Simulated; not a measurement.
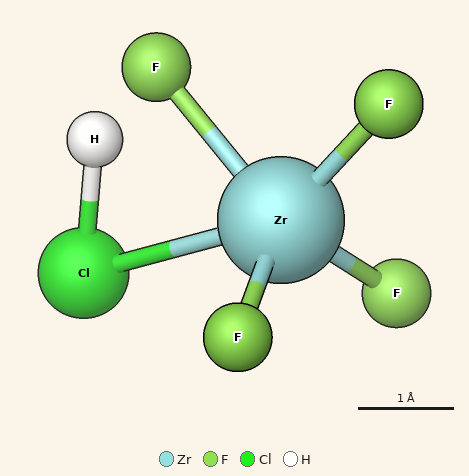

Fig. 1: The structure as given in the input (ball-and-stick view, seen at a tilt). Sticks mark near contacts.

## Molecular dynamics of ZrHClF₄ (part 1 of 3)

ZrHClF₄, computed with RKS r2SCAN/def2-SVP.

It belongs to a series of runs on one base structure; here: dynamics from the highest image of the converged band.

The input
```yaml
crystal:
  periodic: [false, false, false]
  atoms:
    - { symbol: Zr, position_ang: [-0.268024, 0.000839, -0.023174] }
    - { symbol: F, position_ang: [-0.082183, -0.10783, 2.072385] }
    - { symbol: F, position_ang: [1.621365, 0.079469, -0.111208] }
    - { symbol: F, position_ang: [-0.727609, 1.522209, -1.048336] }
    - { symbol: F, position_ang: [-0.672607, -1.586946, -0.963833] }
    - { symbol: Cl, position_ang: [-2.571529, 0.119772, 1.330913] }
    - { symbol: H, position_ang: [-1.284215, -0.027515, 2.119253] }
basis:
  gaussian: { orbitals: def2-SVP }
hamiltonian:
  xc: r2scan
md:
  timestep: 0.5
  n_steps: 200
  ensemble: nve
  temperature: 300.0
  initial_velocities: maxwell_boltzmann
  seed: 11006
```

Hardware: 4 threads of Arm Neoverse V2, 24 GiB of memory available, shared host.

Command:
```bash
dft run input.yaml --threads 4 --pin off --max-ram 5120MiB --backend cpu --events-out ev --progress --plain --runs-dir out
```

Log
```
Engine: dft, aarch64-unknown-linux-gnu
Functional definition: r2SCAN
  parameter k0 = 0.174
  parameter k1 = 0.065
  parameter a1 = 4.9479
  exchange = r2scan_x(k0 = k0, k1 = k1, a1 = a1)
  correlation = r2scan_c
1123 factors; their error is unknown
mean field evaluation 1: about -24672.5820 eV, gradient 6.5e1 eV
mean field evaluation 2: about -24601.2349 eV, gradient 2.2e2 eV
mean field evaluation 4: about -24679.0592 eV, gradient 1.4e1 eV
mean field evaluation 8: about -24679.3830 eV, gradient 6.4e-2 eV
mean field evaluation 16: about -24679.3364 eV, gradient 6.5e-5 eV
mean field -24679.33641458 eV, -906.9488849807 hartree, gradient 1.0e-5 eV, S^2 0.000000; 0 other end points of the search recorded, 0 dependent functions left out
the calculation of the forces begins
reference -24679.33644617 eV, -906.9488861418 hartree; 33, 33 occupied and 77, 77 virtual orbitals, 1123 factors
md step     0: t =     0.00 fs  T =   300.0 K  F+E_penalty+E_count = -24679.33641458 eV  E_kin = 0.193890 eV  conserved = -24679.14252458 eV  (29 SCF iters)
these checks for a lower state are left out or cut short: starts, cluster_reference, orbital_swaps, neighbouring_geometries, increment
1123 factors; their error is unknown
mean field -24679.33594327 eV, -906.9488676605 hartree, gradient 1.8e-5 eV, S^2 0.000000; 0 other end points of the search recorded, 0 dependent functions left out
the calculation of the forces begins
reference -24679.33597489 eV, -906.9488688223 hartree; 33, 33 occupied and 77, 77 virtual orbitals, 1123 factors
md step     1: t =     0.50 fs  T =   299.3 K  F+E_penalty+E_count = -24679.33594327 eV  E_kin = 0.193418 eV  conserved = -24679.14252566 eV  (32 SCF iters)
[... from here on the SCF iterations and repeated set-up lines of each step are left out, up to the last step ...]
md step     2: t =     1.00 fs  T =   297.1 K  F+E_penalty+E_count = -24679.33453224 eV  E_kin = 0.192007 eV  conserved = -24679.14252548 eV  (31 SCF iters)
md step     3: t =     1.50 fs  T =   293.5 K  F+E_penalty+E_count = -24679.33219134 eV  E_kin = 0.189667 eV  conserved = -24679.14252398 eV  (32 SCF iters)
md step     4: t =     2.00 fs  T =   288.5 K  F+E_penalty+E_count = -24679.32895175 eV  E_kin = 0.186431 eV  conserved = -24679.14252102 eV  (32 SCF iters)
md step     5: t =     2.50 fs  T =   282.1 K  F+E_penalty+E_count = -24679.32486793 eV  E_kin = 0.182351 eV  conserved = -24679.14251655 eV  (32 SCF iters)
md step     6: t =     3.00 fs  T =   274.7 K  F+E_penalty+E_count = -24679.32001866 eV  E_kin = 0.177508 eV  conserved = -24679.14251058 eV  (32 SCF iters)
md step     7: t =     3.50 fs  T =   266.1 K  F+E_penalty+E_count = -24679.31450655 eV  E_kin = 0.172004 eV  conserved = -24679.14250287 eV  (33 SCF iters)
md step     8: t =     4.00 fs  T =   256.8 K  F+E_penalty+E_count = -24679.30845715 eV  E_kin = 0.165963 eV  conserved = -24679.14249412 eV  (32 SCF iters)
md step     9: t =     4.50 fs  T =   246.8 K  F+E_penalty+E_count = -24679.30201347 eV  E_kin = 0.159529 eV  conserved = -24679.14248457 eV  (32 SCF iters)
md step    10: t =     5.00 fs  T =   236.5 K  F+E_penalty+E_count = -24679.29533025 eV  E_kin = 0.152856 eV  conserved = -24679.14247474 eV  (32 SCF iters)
md step    11: t =     5.50 fs  T =   226.1 K  F+E_penalty+E_count = -24679.28856571 eV  E_kin = 0.146100 eV  conserved = -24679.14246550 eV  (33 SCF iters)
md step    12: t =     6.00 fs  T =   215.7 K  F+E_penalty+E_count = -24679.28187075 eV  E_kin = 0.139414 eV  conserved = -24679.14245704 eV  (32 SCF iters)
md step    13: t =     6.50 fs  T =   205.7 K  F+E_penalty+E_count = -24679.27538025 eV  E_kin = 0.132930 eV  conserved = -24679.14245010 eV  (33 SCF iters)
md step    14: t =     7.00 fs  T =   196.1 K  F+E_penalty+E_count = -24679.26920344 eV  E_kin = 0.126758 eV  conserved = -24679.14244524 eV  (33 SCF iters)
md step    15: t =     7.50 fs  T =   187.2 K  F+E_penalty+E_count = -24679.26341733 eV  E_kin = 0.120975 eV  conserved = -24679.14244262 eV  (33 SCF iters)
md step    16: t =     8.00 fs  T =   178.9 K  F+E_penalty+E_count = -24679.25806398 eV  E_kin = 0.115622 eV  conserved = -24679.14244209 eV  (31 SCF iters)
md step    17: t =     8.50 fs  T =   171.3 K  F+E_penalty+E_count = -24679.25315205 eV  E_kin = 0.110709 eV  conserved = -24679.14244334 eV  (32 SCF iters)
md step    18: t =     9.00 fs  T =   164.3 K  F+E_penalty+E_count = -24679.24866211 eV  E_kin = 0.106216 eV  conserved = -24679.14244581 eV  (29 SCF iters)
md step    19: t =     9.50 fs  T =   158.0 K  F+E_penalty+E_count = -24679.24455524 eV  E_kin = 0.102106 eV  conserved = -24679.14244883 eV  (32 SCF iters)
md step    20: t =    10.00 fs  T =   152.1 K  F+E_penalty+E_count = -24679.24078319 eV  E_kin = 0.098332 eV  conserved = -24679.14245148 eV  (32 SCF iters)
md step    21: t =    10.50 fs  T =   146.8 K  F+E_penalty+E_count = -24679.23729988 eV  E_kin = 0.094846 eV  conserved = -24679.14245365 eV  (32 SCF iters)
md step    22: t =    11.00 fs  T =   141.8 K  F+E_penalty+E_count = -24679.23406902 eV  E_kin = 0.091614 eV  conserved = -24679.14245469 eV  (32 SCF iters)
md step    23: t =    11.50 fs  T =   137.1 K  F+E_penalty+E_count = -24679.23107174 eV  E_kin = 0.088617 eV  conserved = -24679.14245439 eV  (32 SCF iters)
md step    24: t =    12.00 fs  T =   132.8 K  F+E_penalty+E_count = -24679.22830973 eV  E_kin = 0.085857 eV  conserved = -24679.14245275 eV  (32 SCF iters)
md step    25: t =    12.50 fs  T =   129.0 K  F+E_penalty+E_count = -24679.22580538 eV  E_kin = 0.083355 eV  conserved = -24679.14244995 eV  (32 SCF iters)
md step    26: t =    13.00 fs  T =   125.6 K  F+E_penalty+E_count = -24679.22359900 eV  E_kin = 0.081153 eV  conserved = -24679.14244626 eV  (31 SCF iters)
md step    27: t =    13.50 fs  T =   122.7 K  F+E_penalty+E_count = -24679.22174395 eV  E_kin = 0.079302 eV  conserved = -24679.14244226 eV  (32 SCF iters)
md step    28: t =    14.00 fs  T =   120.5 K  F+E_penalty+E_count = -24679.22029970 eV  E_kin = 0.077861 eV  conserved = -24679.14243835 eV  (31 SCF iters)
md step    29: t =    14.50 fs  T =   119.0 K  F+E_penalty+E_count = -24679.21932502 eV  E_kin = 0.076890 eV  conserved = -24679.14243496 eV  (33 SCF iters)
md step    30: t =    15.00 fs  T =   118.3 K  F+E_penalty+E_count = -24679.21887095 eV  E_kin = 0.076438 eV  conserved = -24679.14243251 eV  (32 SCF iters)
md step    31: t =    15.50 fs  T =   118.4 K  F+E_penalty+E_count = -24679.21897469 eV  E_kin = 0.076543 eV  conserved = -24679.14243128 eV  (33 SCF iters)
md step    32: t =    16.00 fs  T =   119.5 K  F+E_penalty+E_count = -24679.21965480 eV  E_kin = 0.077223 eV  conserved = -24679.14243149 eV  (33 SCF iters)
md step    33: t =    16.50 fs  T =   121.4 K  F+E_penalty+E_count = -24679.22090793 eV  E_kin = 0.078475 eV  conserved = -24679.14243313 eV  (33 SCF iters)
md step    34: t =    17.00 fs  T =   124.2 K  F+E_penalty+E_count = -24679.22270783 eV  E_kin = 0.080271 eV  conserved = -24679.14243633 eV  (33 SCF iters)
md step    35: t =    17.50 fs  T =   127.7 K  F+E_penalty+E_count = -24679.22500539 eV  E_kin = 0.082565 eV  conserved = -24679.14244087 eV  (33 SCF iters)
md step    36: t =    18.00 fs  T =   132.0 K  F+E_penalty+E_count = -24679.22773145 eV  E_kin = 0.085285 eV  conserved = -24679.14244650 eV  (31 SCF iters)
md step    37: t =    18.50 fs  T =   136.7 K  F+E_penalty+E_count = -24679.23080048 eV  E_kin = 0.088348 eV  conserved = -24679.14245281 eV  (33 SCF iters)
md step    38: t =    19.00 fs  T =   141.8 K  F+E_penalty+E_count = -24679.23411616 eV  E_kin = 0.091657 eV  conserved = -24679.14245945 eV  (33 SCF iters)
md step    39: t =    19.50 fs  T =   147.2 K  F+E_penalty+E_count = -24679.23757666 eV  E_kin = 0.095111 eV  conserved = -24679.14246555 eV  (32 SCF iters)
md step    40: t =    20.00 fs  T =   152.6 K  F+E_penalty+E_count = -24679.24108290 eV  E_kin = 0.098611 eV  conserved = -24679.14247164 eV  (33 SCF iters)
md step    41: t =    20.50 fs  T =   157.9 K  F+E_penalty+E_count = -24679.24454164 eV  E_kin = 0.102065 eV  conserved = -24679.14247689 eV  (34 SCF iters)
md step    42: t =    21.00 fs  T =   163.1 K  F+E_penalty+E_count = -24679.24787224 eV  E_kin = 0.105391 eV  conserved = -24679.14248121 eV  (33 SCF iters)
md step    43: t =    21.50 fs  T =   167.9 K  F+E_penalty+E_count = -24679.25100908 eV  E_kin = 0.108525 eV  conserved = -24679.14248447 eV  (33 SCF iters)
md step    44: t =    22.00 fs  T =   172.4 K  F+E_penalty+E_count = -24679.25390304 eV  E_kin = 0.111416 eV  conserved = -24679.14248672 eV  (33 SCF iters)
md step    45: t =    22.50 fs  T =   176.4 K  F+E_penalty+E_count = -24679.25652041 eV  E_kin = 0.114032 eV  conserved = -24679.14248812 eV  (33 SCF iters)
md step    46: t =    23.00 fs  T =   180.0 K  F+E_penalty+E_count = -24679.25884017 eV  E_kin = 0.116351 eV  conserved = -24679.14248907 eV  (33 SCF iters)
md step    47: t =    23.50 fs  T =   183.1 K  F+E_penalty+E_count = -24679.26084929 eV  E_kin = 0.118360 eV  conserved = -24679.14248977 eV  (32 SCF iters)
md step    48: t =    24.00 fs  T =   185.7 K  F+E_penalty+E_count = -24679.26253809 eV  E_kin = 0.120047 eV  conserved = -24679.14249064 eV  (32 SCF iters)
md step    49: t =    24.50 fs  T =   187.8 K  F+E_penalty+E_count = -24679.26389516 eV  E_kin = 0.121403 eV  conserved = -24679.14249189 eV  (32 SCF iters)
md step    50: t =    25.00 fs  T =   189.4 K  F+E_penalty+E_count = -24679.26490379 eV  E_kin = 0.122410 eV  conserved = -24679.14249362 eV  (32 SCF iters)
md step    51: t =    25.50 fs  T =   190.4 K  F+E_penalty+E_count = -24679.26554007 eV  E_kin = 0.123044 eV  conserved = -24679.14249582 eV  (32 SCF iters)
md step    52: t =    26.00 fs  T =   190.7 K  F+E_penalty+E_count = -24679.26577291 eV  E_kin = 0.123275 eV  conserved = -24679.14249836 eV  (32 SCF iters)
md step    53: t =    26.50 fs  T =   190.4 K  F+E_penalty+E_count = -24679.26556620 eV  E_kin = 0.123065 eV  conserved = -24679.14250098 eV  (32 SCF iters)
md step    54: t =    27.00 fs  T =   189.4 K  F+E_penalty+E_count = -24679.26488238 eV  E_kin = 0.122379 eV  conserved = -24679.14250337 eV  (32 SCF iters)
md step    55: t =    27.50 fs  T =   187.5 K  F+E_penalty+E_count = -24679.26368702 eV  E_kin = 0.121182 eV  conserved = -24679.14250524 eV  (32 SCF iters)
md step    56: t =    28.00 fs  T =   184.8 K  F+E_penalty+E_count = -24679.26195363 eV  E_kin = 0.119447 eV  conserved = -24679.14250628 eV  (29 SCF iters)
md step    57: t =    28.50 fs  T =   181.3 K  F+E_penalty+E_count = -24679.25966805 eV  E_kin = 0.117162 eV  conserved = -24679.14250637 eV  (32 SCF iters)
md step    58: t =    29.00 fs  T =   176.9 K  F+E_penalty+E_count = -24679.25683204 eV  E_kin = 0.114326 eV  conserved = -24679.14250564 eV  (32 SCF iters)
md step    59: t =    29.50 fs  T =   171.7 K  F+E_penalty+E_count = -24679.25346432 eV  E_kin = 0.110961 eV  conserved = -24679.14250319 eV  (32 SCF iters)
md step    60: t =    30.00 fs  T =   165.7 K  F+E_penalty+E_count = -24679.24960408 eV  E_kin = 0.107105 eV  conserved = -24679.14249951 eV  (32 SCF iters)
md step    61: t =    30.50 fs  T =   159.1 K  F+E_penalty+E_count = -24679.24530894 eV  E_kin = 0.102814 eV  conserved = -24679.14249474 eV  (32 SCF iters)
md step    62: t =    31.00 fs  T =   151.9 K  F+E_penalty+E_count = -24679.24065399 eV  E_kin = 0.098165 eV  conserved = -24679.14248890 eV  (32 SCF iters)
md step    63: t =    31.50 fs  T =   144.3 K  F+E_penalty+E_count = -24679.23573014 eV  E_kin = 0.093248 eV  conserved = -24679.14248235 eV  (32 SCF iters)
md step    64: t =    32.00 fs  T =   136.4 K  F+E_penalty+E_count = -24679.23064069 eV  E_kin = 0.088166 eV  conserved = -24679.14247509 eV  (32 SCF iters)
md step    65: t =    32.50 fs  T =   128.5 K  F+E_penalty+E_count = -24679.22549850 eV  E_kin = 0.083031 eV  conserved = -24679.14246712 eV  (32 SCF iters)
md step    66: t =    33.00 fs  T =   120.6 K  F+E_penalty+E_count = -24679.22042372 eV  E_kin = 0.077964 eV  conserved = -24679.14245946 eV  (32 SCF iters)
md step    67: t =    33.50 fs  T =   113.1 K  F+E_penalty+E_count = -24679.21553789 eV  E_kin = 0.073086 eV  conserved = -24679.14245164 eV  (32 SCF iters)
md step    68: t =    34.00 fs  T =   106.0 K  F+E_penalty+E_count = -24679.21096291 eV  E_kin = 0.068519 eV  conserved = -24679.14244405 eV  (33 SCF iters)
md step    69: t =    34.50 fs  T =    99.6 K  F+E_penalty+E_count = -24679.20681694 eV  E_kin = 0.064380 eV  conserved = -24679.14243687 eV  (32 SCF iters)
md step    70: t =    35.00 fs  T =    94.0 K  F+E_penalty+E_count = -24679.20321168 eV  E_kin = 0.060781 eV  conserved = -24679.14243028 eV  (32 SCF iters)
md step    71: t =    35.50 fs  T =    89.5 K  F+E_penalty+E_count = -24679.20024973 eV  E_kin = 0.057825 eV  conserved = -24679.14242443 eV  (32 SCF iters)
md step    72: t =    36.00 fs  T =    86.0 K  F+E_penalty+E_count = -24679.19802225 eV  E_kin = 0.055603 eV  conserved = -24679.14241943 eV  (32 SCF iters)
md step    73: t =    36.50 fs  T =    83.8 K  F+E_penalty+E_count = -24679.19660706 eV  E_kin = 0.054191 eV  conserved = -24679.14241570 eV  (32 SCF iters)
md step    74: t =    37.00 fs  T =    83.0 K  F+E_penalty+E_count = -24679.19606573 eV  E_kin = 0.053653 eV  conserved = -24679.14241278 eV  (32 SCF iters)
md step    75: t =    37.50 fs  T =    83.6 K  F+E_penalty+E_count = -24679.19644349 eV  E_kin = 0.054032 eV  conserved = -24679.14241104 eV  (29 SCF iters)
md step    76: t =    38.00 fs  T =    85.7 K  F+E_penalty+E_count = -24679.19776683 eV  E_kin = 0.055356 eV  conserved = -24679.14241054 eV  (32 SCF iters)
md step    77: t =    38.50 fs  T =    89.2 K  F+E_penalty+E_count = -24679.20004266 eV  E_kin = 0.057631 eV  conserved = -24679.14241131 eV  (32 SCF iters)
md step    78: t =    39.00 fs  T =    94.1 K  F+E_penalty+E_count = -24679.20325765 eV  E_kin = 0.060844 eV  conserved = -24679.14241338 eV  (32 SCF iters)
md step    79: t =    39.50 fs  T =   100.5 K  F+E_penalty+E_count = -24679.20737790 eV  E_kin = 0.064961 eV  conserved = -24679.14241675 eV  (33 SCF iters)
md step    80: t =    40.00 fs  T =   108.2 K  F+E_penalty+E_count = -24679.21234914 eV  E_kin = 0.069928 eV  conserved = -24679.14242134 eV  (32 SCF iters)
md step    81: t =    40.50 fs  T =   117.1 K  F+E_penalty+E_count = -24679.21809750 eV  E_kin = 0.075670 eV  conserved = -24679.14242706 eV  (32 SCF iters)
md step    82: t =    41.00 fs  T =   127.0 K  F+E_penalty+E_count = -24679.22453077 eV  E_kin = 0.082097 eV  conserved = -24679.14243382 eV  (32 SCF iters)
md step    83: t =    41.50 fs  T =   137.9 K  F+E_penalty+E_count = -24679.23154016 eV  E_kin = 0.089099 eV  conserved = -24679.14244140 eV  (32 SCF iters)
md step    84: t =    42.00 fs  T =   149.4 K  F+E_penalty+E_count = -24679.23900322 eV  E_kin = 0.096553 eV  conserved = -24679.14245006 eV  (33 SCF iters)
md step    85: t =    42.50 fs  T =   161.4 K  F+E_penalty+E_count = -24679.24678507 eV  E_kin = 0.104326 eV  conserved = -24679.14245891 eV  (32 SCF iters)
md step    86: t =    43.00 fs  T =   173.7 K  F+E_penalty+E_count = -24679.25474375 eV  E_kin = 0.112276 eV  conserved = -24679.14246807 eV  (32 SCF iters)
md step    87: t =    43.50 fs  T =   186.1 K  F+E_penalty+E_count = -24679.26273241 eV  E_kin = 0.120255 eV  conserved = -24679.14247728 eV  (32 SCF iters)
md step    88: t =    44.00 fs  T =   198.2 K  F+E_penalty+E_count = -24679.27060374 eV  E_kin = 0.128117 eV  conserved = -24679.14248657 eV  (33 SCF iters)
md step    89: t =    44.50 fs  T =   210.0 K  F+E_penalty+E_count = -24679.27821278 eV  E_kin = 0.135718 eV  conserved = -24679.14249514 eV  (32 SCF iters)
md step    90: t =    45.00 fs  T =   221.1 K  F+E_penalty+E_count = -24679.28542234 eV  E_kin = 0.142920 eV  conserved = -24679.14250278 eV  (32 SCF iters)
```

The r2SCAN/def2-SVP dynamics run behind this (7 atoms in its input) took 7.7 min on 4 threads of Arm Neoverse V2. The machine was shared, and the program was a development build.
